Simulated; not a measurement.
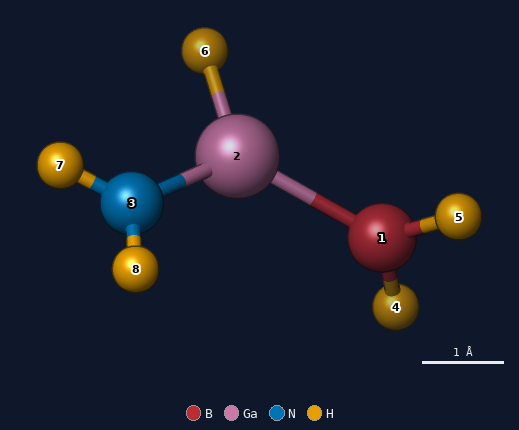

Fig. 1: The structure as given in the input (ball-and-stick view, seen at a tilt; atoms are numbered from 1 in the order of the input). Sticks mark near contacts. Bond lengths as drawn: B–Ga 2.08 Å, B–H 1.21 Å, Ga–H 1.58 Å, Ga–N 1.83 Å and H–N 1.01 Å.

# Run report: GaBNH5, nudged elastic band

- system: GaBNH5
- method: RKS B3LYP-D4/def2-SVP

One setting was made poor on purpose. It belongs to a series of runs on one base structure; here: band between the two ends. Figures and captions count atoms from 1; the log counts them from 0 in places.

## What the program printed
```
Engine: dft, aarch64-unknown-linux-gnu
Functional definition: B3LYP
  parameter a0 = 0.2
  parameter ax = 0.72
  parameter ac = 0.81
  exchange = (1 - a0 - ax)*slater_x + ax*b88_x + a0*exact_x
  correlation = (1 - ac)*vwn_rpa_c + ac*lyp_c
935 factors; integrals over basis functions are off by at most 2.8e-4 eV
mean field evaluation 1: about -54610.1691 eV, gradient 6.3e1 eV
mean field evaluation 2: about -54578.3137 eV, gradient 1.2e2 eV
mean field evaluation 4: about -54617.9644 eV, gradient 7.1e0 eV
mean field evaluation 8: about -54618.0623 eV, gradient 4.4e-1 eV
mean field evaluation 16: about -54618.0628 eV, gradient 2.5e-5 eV
mean field -54618.06278033 eV, -2007.1767857246 hartree, gradient 2.5e-5 eV, S^2 0.000000; 0 other end points of the search recorded, 0 dependent functions left out
the calculation of the forces begins
reference -54618.06303593 eV, -2007.1767951175 hartree; 24, 24 occupied and 61, 61 virtual orbitals, 935 factors
935 factors; integrals over basis functions are off by at most 7.7e-4 eV
mean field evaluation 32: about -54618.8089 eV, gradient 2.2e-5 eV
mean field -54618.80892750 eV, -2007.2042061272 hartree, gradient 2.2e-5 eV, S^2 0.000000; 0 other end points of the search recorded, 0 dependent functions left out
[... from here on the field's lines of each further geometry are left out, up to the last ...]
NEB iter   1: max|band force component| = 3.050e0 eV/Å  barrier→ = 1.6021 eV  barrier← = 2.3364 eV  Δτ_max = 0.2000 Å  (187 SCF iters)
NEB iter   2: max|band force component| = 1.014e0 eV/Å  barrier→ = 0.9281 eV  barrier← = 1.6624 eV  Δτ_max = 0.2000 Å  (151 SCF iters)
NEB iter   3: max|band force component| = 9.200e-1 eV/Å  barrier→ = 0.5315 eV  barrier← = 1.2659 eV  Δτ_max = 0.2000 Å  (147 SCF iters)
NEB iter   4: max|band force component| = 1.795e0 eV/Å  barrier→ = 0.3452 eV  barrier← = 1.0796 eV  Δτ_max = 0.0987 Å  (147 SCF iters)
NEB iter   5: max|band force component| = 6.080e-1 eV/Å  barrier→ = 0.3272 eV  barrier← = 1.0615 eV  CI = image 3  Δτ_max = 0.1790 Å  (145 SCF iters)
NEB iter   6: max|band force component| = 7.347e-1 eV/Å  barrier→ = 0.3944 eV  barrier← = 1.1288 eV  CI = image 3  Δτ_max = 0.0884 Å  (141 SCF iters)
NEB iter   7: max|band force component| = 3.945e-1 eV/Å  barrier→ = 0.4004 eV  barrier← = 1.1347 eV  CI = image 3  Δτ_max = 0.1014 Å  (140 SCF iters)
NEB iter   8: max|band force component| = 1.662e-1 eV/Å  barrier→ = 0.4092 eV  barrier← = 1.1435 eV  CI = image 3  Δτ_max = 0.0320 Å  (146 SCF iters)
NEB iter   9: max|band force component| = 8.084e-2 eV/Å  barrier→ = 0.4082 eV  barrier← = 1.1425 eV  CI = image 3  Δτ_max = 0.0331 Å  (141 SCF iters)
NEB iter  10: max|band force component| = 7.222e-2 eV/Å  barrier→ = 0.4068 eV  barrier← = 1.1411 eV  CI = image 3  Δτ_max = 0.0208 Å  (139 SCF iters)
the calculation of the forces begins
reference -54618.80841865 eV, -2007.2041874274 hartree; 24, 24 occupied and 61, 61 virtual orbitals, 935 factors
935 factors; integrals over basis functions are off by at most 3.8e-4 eV
mean field evaluation 512: about -54616.5263 eV, gradient 1.8e1 eV
mean field -54617.65728957 eV, -2007.1618842137 hartree, gradient 8.9e-5 eV, S^2 0.000000; 1 other end points of the search recorded, 0 dependent functions left out
the calculation of the forces begins
reference -54617.65753927 eV, -2007.1618933904 hartree; 24, 24 occupied and 61, 61 virtual orbitals, 935 factors
NEB iter  11: max|band force component| = 3.302e-2 eV/Å  barrier→ = 0.4064 eV  barrier← = 1.1408 eV  CI = image 3  Δτ_max = 0.0000 Å  (269 SCF iters)
```

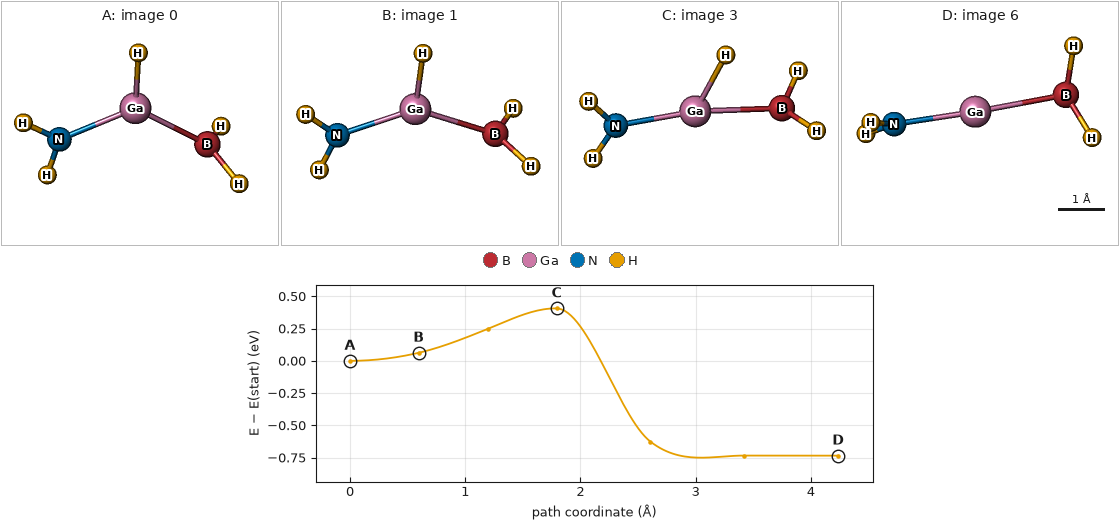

Fig. 2: Images of the last band (counted from 0; ball-and-stick, seen at a tilt) above the energy along the path; the line is a cubic interpolation that uses the forces. The highest image is number 3, 0.406 eV above the start and 1.141 eV above the end (the climbing image); the end lies 0.734 eV below the start. The path is 4.24 Å long. The band converged in 11 iterations.

```
Total energy: -54617.85292711 eV, -2007.1690737610 hartree
Atom 0 at    -1.079129     1.182668    -0.894608 Å, force     0.002281    -0.014424     0.005460 eV/Å
Atom 1 at     0.121672    -0.119169    -0.028166 Å, force    -0.003674     0.005726    -0.024984 eV/Å
Atom 2 at     1.323876    -1.364787     0.461287 Å, force    -0.021854     0.019364     0.004237 eV/Å
Atom 3 at    -2.225554     0.857704    -1.070247 Å, force     0.000842     0.000426     0.001915 eV/Å
Atom 4 at    -0.754385     2.341942    -0.870561 Å, force    -0.000206     0.008865     0.001974 eV/Å
Atom 5 at    -0.785171     0.614628     1.168850 Å, force    -0.010543     0.012790     0.010038 eV/Å
Atom 6 at     1.482522    -1.645743     1.422002 Å, force     0.002088    -0.008773     0.031368 eV/Å
Atom 7 at     1.916158    -1.867253    -0.188568 Å, force     0.031067    -0.023974    -0.030008 eV/Å
Dipole moment:     0.373750    -0.371338     0.013239 e Å
this run last wrote the band of iteration 11 to [file]
```

## The last band as extended XYZ (Å, eV, eV/Å)
```
8
Properties=species:S:1:pos:R:3:forces:R:3 image=0 energy=-54618.25909
B    -0.7761    0.8862   -1.3312   -0.0025   0.0019  -0.0070
Ga   -0.2862    0.1913    0.5715   -0.0006   0.0001   0.0057
N     1.0272   -1.0527    0.8246    0.0014  -0.0014  -0.0025
H    -1.6315    0.3620   -2.0056    0.0013  -0.0004   0.0014
H    -0.2502    1.8615   -1.8142    0.0009  -0.0014   0.0019
H    -0.9584    0.6381    1.9262   -0.0001   0.0005   0.0009
H     1.2893   -1.4107    1.7374   -0.0019   0.0011   0.0003
H     1.5860   -1.4759    0.0913    0.0016  -0.0004  -0.0008
8
Properties=species:S:1:pos:R:3:forces:R:3 image=1 energy=-54618.19639
B    -0.8864    1.0146   -1.2667    0.0050  -0.0066  -0.0017
Ga   -0.1303    0.0652    0.4080   -0.0502   0.0373   0.0736
N     1.1480   -1.1890    0.7421   -0.0242   0.0244  -0.0114
H    -1.8948    0.6236   -1.8055    0.0416  -0.0239  -0.0563
H    -0.4865    2.1046   -1.6010    0.0337  -0.0292  -0.0582
H    -0.8306    0.5412    1.7461    0.0142  -0.0313   0.1328
H     1.3294   -1.4920    1.6941    0.0165  -0.0131  -0.0248
H     1.7512   -1.6684    0.0828   -0.0366   0.0425  -0.0541
8
Properties=species:S:1:pos:R:3:forces:R:3 image=2 energy=-54618.01172
B    -0.9851    1.1140   -1.1341    0.0182  -0.0049  -0.0574
Ga    0.0118   -0.0434    0.1997   -0.0738   0.0544   0.1270
N     1.2518   -1.2978    0.6128   -0.0241   0.0241  -0.0130
H    -2.1025    0.7963   -1.4615    0.0211   0.0041  -0.1144
H    -0.6648    2.2719   -1.2516    0.0097  -0.0060  -0.1149
H    -0.7730    0.5351    1.4731    0.0591  -0.0921   0.2533
H     1.3974   -1.5734    1.5788    0.0186  -0.0162  -0.0250
H     1.8644   -1.8027   -0.0173   -0.0288   0.0366  -0.0557
8
Properties=species:S:1:pos:R:3:forces:R:3 image=3 energy=-54617.85268
B    -1.0791    1.1827   -0.8946    0.0023  -0.0144   0.0055
Ga    0.1217   -0.1192   -0.0282   -0.0037   0.0057  -0.0250
N     1.3239   -1.3648    0.4613   -0.0219   0.0194   0.0042
H    -2.2256    0.8577   -1.0702    0.0008   0.0004   0.0019
H    -0.7544    2.3419   -0.8706   -0.0002   0.0089   0.0020
H    -0.7852    0.6146    1.1688   -0.0105   0.0128   0.0100
H     1.4825   -1.6457    1.4220    0.0021  -0.0088   0.0314
H     1.9162   -1.8673   -0.1886    0.0311  -0.0240  -0.0300
8
Properties=species:S:1:pos:R:3:forces:R:3 image=4 energy=-54618.88488
B    -1.1837    1.2176   -0.3362   -0.0571  -0.0046   0.5424
Ga    0.2401   -0.1928   -0.3590    0.1369  -0.0949  -0.3915
N     1.3929   -1.4249    0.3017    0.0616  -0.0572  -0.0179
H    -2.2338    0.8356   -0.8033    0.0676  -0.0776   0.1032
H    -0.7618    2.3156   -0.6239    0.0628  -0.0750   0.1026
H    -1.0003    0.8853    0.9062   -0.3610   0.4089  -0.4264
H     1.5628   -1.7026    1.2631   -0.0112   0.0074   0.0286
H     1.9838   -1.9338   -0.3486    0.1003  -0.1070   0.0591
8
Properties=species:S:1:pos:R:3:forces:R:3 image=5 energy=-54618.99287
B    -1.2404    1.2585   -0.1204    0.0073   0.0060  -0.0135
Ga    0.2687   -0.1646   -0.1201   -0.0055   0.0038   0.0046
N     1.4914   -1.5023    0.1144    0.0041  -0.0023   0.0152
H    -2.1052    0.7347   -0.7970   -0.0115  -0.0046  -0.0091
H    -0.7359    2.2770   -0.5480    0.0064  -0.0005  -0.0044
H    -1.4473    1.2359    1.0863   -0.0040  -0.0009   0.0218
H     1.8438   -1.8037    1.0202    0.0024  -0.0018   0.0007
H     1.9249   -2.0356   -0.6353    0.0008   0.0004  -0.0153
8
Properties=species:S:1:pos:R:3:forces:R:3 image=6 energy=-54618.99344
B    -1.2519    1.2556    0.0066   -0.0099  -0.0085  -0.0066
Ga    0.2771   -0.1465    0.0479    0.0021  -0.0013   0.0029
N     1.5148   -1.4909    0.0051   -0.0110  -0.0034  -0.0108
H    -1.9269    0.7396   -0.8749    0.0027   0.0007   0.0026
H    -0.7035    2.2974   -0.2941    0.0061   0.0080  -0.0005
H    -1.7213    1.1770    1.1270    0.0011   0.0000   0.0031
H     2.2680   -1.6050    0.6794    0.0048  -0.0017   0.0005
H     1.5437   -2.2271   -0.6970    0.0042   0.0061   0.0088
```

This output came from the following input.

## Input
```yaml
crystal:
  periodic: [false, false, false]
  atoms:
    - { symbol: B, position_ang: [-0.776132, 0.886228, -1.331179] }
    - { symbol: Ga, position_ang: [-0.286244, 0.19131, 0.571507] }
    - { symbol: "N", position_ang: [1.027171, -1.052678, 0.824556] }
    - { symbol: H, position_ang: [-1.631492, 0.362024, -2.005558] }
    - { symbol: H, position_ang: [-0.250226, 1.861546, -1.814246] }
    - { symbol: H, position_ang: [-0.958444, 0.638118, 1.926195] }
    - { symbol: H, position_ang: [1.289316, -1.410662, 1.737432] }
    - { symbol: H, position_ang: [1.586041, -1.475897, 0.091283] }
basis:
  gaussian: { orbitals: def2-SVP }
hamiltonian:
  xc: b3lyp
  dispersion: d4
neb:
  order_check: false
  images: 5
  f_tol: 0.05
  max_iterations: 60
  initial_path: linear
  final_atoms:
    - { symbol: B, position_ang: [-1.14123278, 1.16715417, -0.69217708] }
    - { symbol: Ga, position_ang: [0.2474663, -0.11821217, 0.15922155] }
    - { symbol: "N", position_ang: [1.37912756, -1.3812803, 0.84110437] }
    - { symbol: H, position_ang: [-1.59950419, 0.39147223, -1.52111682] }
    - { symbol: H, position_ang: [-0.47760484, 2.08151423, -1.13948572] }
    - { symbol: H, position_ang: [-1.88186695, 1.42107904, 0.23996611] }
    - { symbol: H, position_ang: [1.93024622, -1.26674098, 1.68849737] }
    - { symbol: H, position_ang: [1.54335867, -2.29499721, 0.42398022] }
```

Launched with:
```bash
dft run input.yaml --threads 2 --pin off --max-ram 3072MiB --backend cpu --events-out ev --progress --plain --runs-dir out
```

## Results in brief

| quantity | value |
| --- | --- |
| outcome | converged |
| highest image above the start | 0.406 eV |
| highest image above the end | 1.141 eV |
| hardware | 2 threads of Arm Neoverse V1, 24 GiB of memory available, shared host |
| wall time | 1.7 min (CPU time 3.3 min) |
| peak memory | 0.18 GiB |

## Notes

A deliberately poor setting: straight start. Whether the highest image is a saddle point, and of what order, was not checked.
